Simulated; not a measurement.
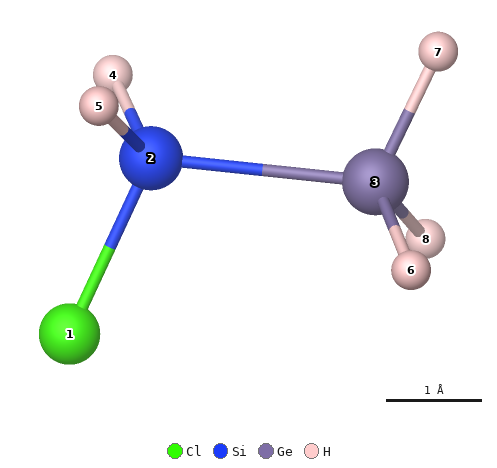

**Figure 1.** The structure (ball-and-stick view, seen at an oblique angle; atoms are numbered from 1 in the order of the input). Sticks mark near contacts. Bond lengths as drawn: Cl–Si 2.06 Å, Ge–H 1.54 Å, Ge–Si 2.38 Å and H–Si 1.48 Å.

**Single-point calculation of GeSiH₅Cl**

- system: GeSiH₅Cl, SMILES Cl[SiH2][GeH3]
- method: B3LYP/6-31G*, RKS

The geometry comes from this level: PBE0-D4/def2-TZVP.

### Input file
```yaml
basis:
  gaussian: {orbitals: "6-31G*"}
crystal:
  periodic: [false, false, false]
  atoms:
    - {symbol: Cl, position_ang: [-2.290300, 1.217200, -0.310600]}
    - {symbol: Si, position_ang: [-0.414100, 0.602600, -0.906900]}
    - {symbol: Ge, position_ang: [0.581500, -0.662200, 0.842700]}
    - {symbol: H, position_ang: [-0.573600, -0.206400, -2.140800]}
    - {symbol: H, position_ang: [0.380700, 1.815700, -1.222200]}
    - {symbol: H, position_ang: [0.711200, 0.201700, 2.106100]}
    - {symbol: H, position_ang: [1.981500, -1.135500, 0.415600]}
    - {symbol: H, position_ang: [-0.284600, -1.890300, 1.160200]}
output: {orbitals: {seedname: orbitals}}
accuracy: high
hamiltonian: {xc: {name: B3LYP}}
```

Machine: 1 thread of Arm Neoverse V1, 24 GiB of memory available, shared host.

Launched with:
```bash
dft run molecule.yaml --threads 1 --pin off --max-ram 3480MiB --events-out events.jsonl --progress --plain --runs-dir runs
```

### Output
```
Functional definition: B3LYP
  name "B3LYP"
  parameter a0 = 0.2
  parameter ax = 0.72
  parameter ac = 0.81
  exchange = (1 - a0 - ax)*slater_x + ax*b88_x + a0*exact_x
  correlation = (1 - ac)*vwn_rpa_c + ac*lyp_c
1705 factors; integrals over basis functions are off by at most 4.7e-9 eV
mean field evaluation 1: about -76994.1593 eV, gradient 1.6e1 eV
mean field evaluation 2: about -76994.4196 eV, gradient 1.4e1 eV
mean field evaluation 4: about -76994.6507 eV, gradient 4.5e-1 eV
mean field evaluation 8: about -76994.7572 eV, gradient 1.2e-1 eV
mean field evaluation 16: about -76994.7572 eV, gradient 1.4e-6 eV
mean field -76994.75719829 eV, -2829.5051381162 hartree, gradient 5.7e-8 eV, S^2 0.000000; 0 other end points of the search recorded, 0 dependent functions left out
reference -76994.75724341 eV, -2829.5051397745 hartree; 34, 34 occupied and 49, 49 virtual orbitals, 1705 factors
Total energy: -76994.75724341 eV, -2829.5051397745 hartree
```

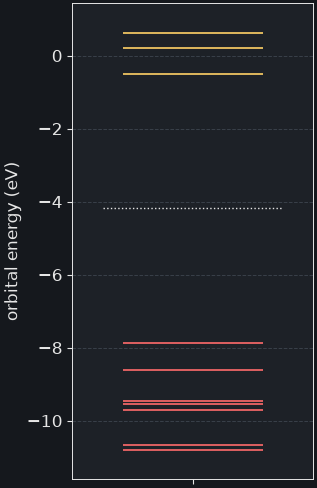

**Figure 2.** Orbital energies near the frontier; the dotted line parts filled from empty levels, and levels within 0.02 eV of each other stand side by side. Highest filled −7.87 eV, lowest empty −0.50 eV, 7.37 eV apart.

### Key numbers

| quantity | value |
| --- | --- |
| outcome | converged |
| total energy | −2829.505140 hartree |
| basis functions | 83 |
| SCF solution under orbital rotations | stable |
| HOMO | −7.87 eV |
| LUMO | −0.50 eV |
| wall time | 9.6 s |
| peak memory | 0.29 GiB |
